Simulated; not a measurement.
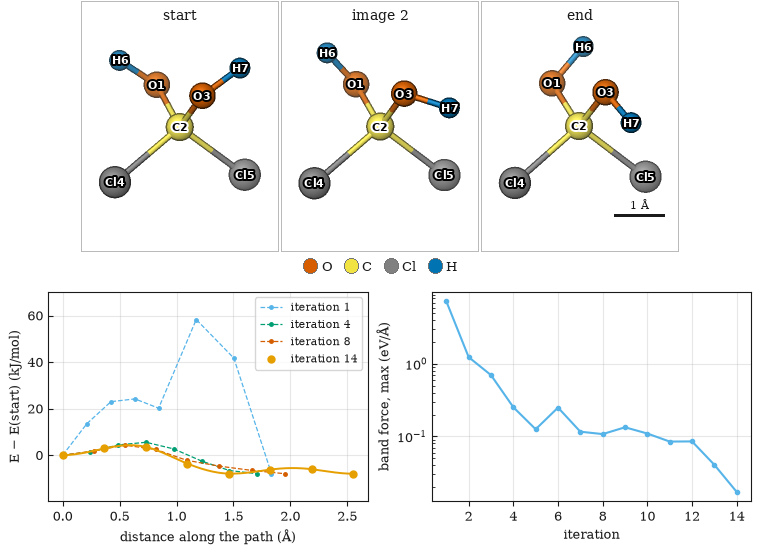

A search for the minimum-energy path of CH2Cl2O2 by the nudged elastic band. Images are numbered from 0 (start) to 7 (end). The plot follows the band through its iterations. Style: ball-and-stick. Shown at a tilt.

All numbers below come from RKS PBE0-D4/def2-SVP. Settings: 6 movable images; no climbing image; force threshold 0.03 eV/Å; iteration limit 60; starting path through a guess of the saddle point.

Did the band converge, and can the barrier be trusted?

The run is converged, with reservations. The band converged in 14 iterations. The largest component of the band force went from 7.3 to 0.017 eV/Å. No image climbed, so unless symmetry puts the highest image on the saddle point, the true maximum along this path can be higher. The first iteration put the highest image at 58.3 kJ/mol. The highest point, image 2, lies 3.6 kJ/mol above the start and 11.5 kJ/mol above the end; the end is at −8.0 kJ/mol relative to the start. The profile has 2 maxima (images 2, 6) with a dip at image 4 (−7.9 kJ/mol), so the process runs in steps.

The run took 4.5 min on 1 thread of Arm Neoverse V2, with other jobs on the host, peak memory 0.18 GiB.
